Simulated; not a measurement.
## Electronic structure of C₂H₇AlCl₂ in real space

Input

```
crystal:
  periodic: [false, false, false]
  atoms:
    - {symbol: Al, position_ang: [0.271968, -0.211735, 0.161425]}
    - {symbol: Cl, position_ang: [-0.892242, 1.621882, 1.707158]}
    - {symbol: C, position_ang: [1.134148, 0.953045, -1.134329]}
    - {symbol: Cl, position_ang: [1.477048, -0.731760, 1.880592]}
    - {symbol: H, position_ang: [-0.025869, 1.064552, 2.495808]}
    - {symbol: C, position_ang: [-1.249158, -1.376399, -0.168263]}
    - {symbol: H, position_ang: [1.781889, 0.371852, -1.799334]}
    - {symbol: H, position_ang: [1.760336, 1.707325, -0.651457]}
    - {symbol: H, position_ang: [0.404239, 1.468856, -1.765199]}
    - {symbol: H, position_ang: [-2.006493, -0.889429, -0.789605]}
    - {symbol: H, position_ang: [-1.726045, -1.697894, 0.760919]}
    - {symbol: H, position_ang: [-0.929825, -2.280395, -0.697814]}
basis:
  gaussian: {orbitals: def2-TZVPP}
hamiltonian: {xc: pbe0, dispersion: d4}
output: {orbitals: {seedname: orbitals}}
```

Launched as:

```sh
dft run in.yaml --threads 8 --pin off --events-out ev --progress --plain --max-ram 19148MiB
```

The product side of a reaction path; geometry: PBE0-D4/def2-TZVP.

These are results of RKS PBE0-D4/def2-TZVPP, not measurements.

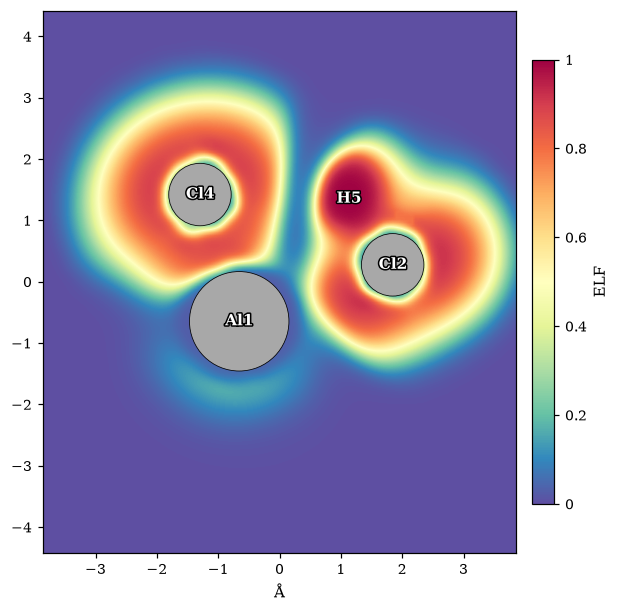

Figure 1. ELF on the plane of atoms Cl2, Al1 and Cl4. Grey discs cover the atomic cores.

Q: Read the bonding off the picture.

A: The plane passes through Al, Cl and H nuclei.
Al–Cl (2.16 Å): the ELF peaks at about 0.85 in the valence shell of Cl, 0.9 Å from its nucleus, and is about 0.80 at the midpoint.
Cl–H (1.30 Å): the ELF climbs to about 1 towards the hydrogen, as it does in any bond to H; a covalent bond by its length.
The ELF also peaks beside Cl2 and Cl4, away from the bonds: lone-pair regions.

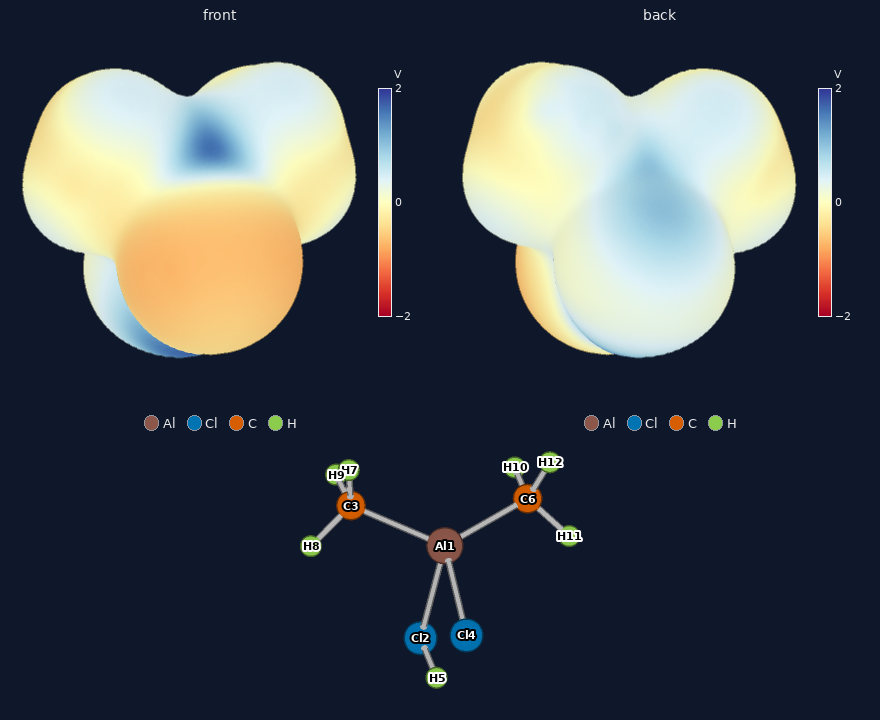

Figure 2. The electrostatic potential painted on the density surface at 0.001 e/bohr³, seen from the front and from behind; the colour scale runs from red (negative) to blue (positive). The bare structure is drawn below in the same view.

Q: Where is the surface potential most negative and most positive?

A: The most negative region (about −0.7 V) lies over Cl4, the most positive (about +1.6 V) over Al1 and H5.

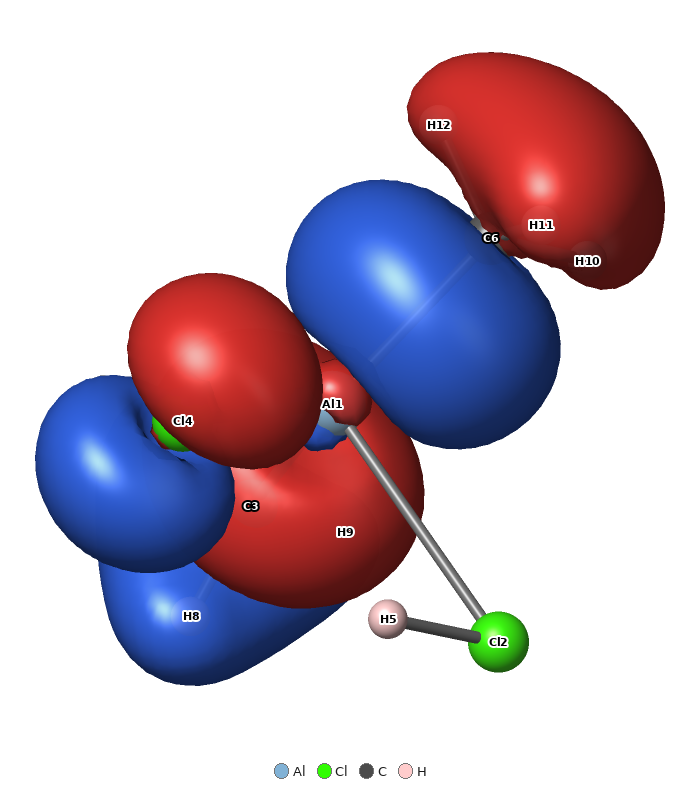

Figure 3. One frontier orbital at ±0.08 Å⁻³ᐟ² (blue and red are the two phases), seen at an oblique angle.

Q: Which orbital is it: HOMO or LUMO?

A: The HOMO, at −7.70 eV. By Hirshfeld shares it lies mainly on C3 (about 25 %), C6 (about 25 %), Al1 (about 15 %) and Cl4 (about 10 %).

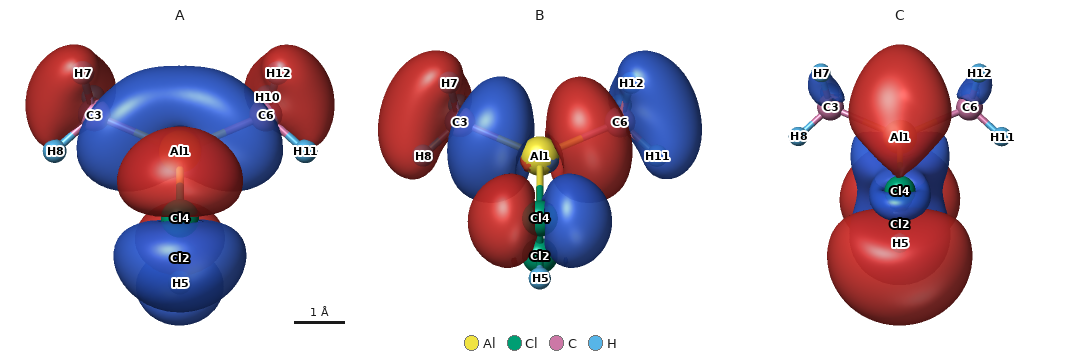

Figure 4. Three frontier orbitals at ±0.06 Å⁻³ᐟ² (red and blue are the two phases), in no order.

Q: Order the three orbitals by energy and name them.

A: A is the HOMO−1 (−8.84 eV). It lies mainly on Cl4 (about 40 %), Al1 (about 15 %), C3 (about 15 %), C6 (about 15 %) and Cl2 (about 5 %). B is the HOMO (−7.70 eV). By Hirshfeld shares it lies mainly on C3 (about 25 %), C6 (about 25 %), Al1 (about 15 %) and Cl4 (about 10 %). C is the LUMO (−0.22 eV). Its weight (Hirshfeld) is mainly on Cl2 (about 40 %), H5 (about 30 %), Al1 (about 15 %) and Cl4 (about 10 %).

Q: What is the HOMO–LUMO gap?

A: 7.48 eV between the orbital energies.

Cost: the PBE0-D4/def2-TZVPP run behind this (12 atoms in its input) took 2 s (wall time) on 8 threads of Intel Xeon Platinum 8488C. The host was shared, and the program was a development build.
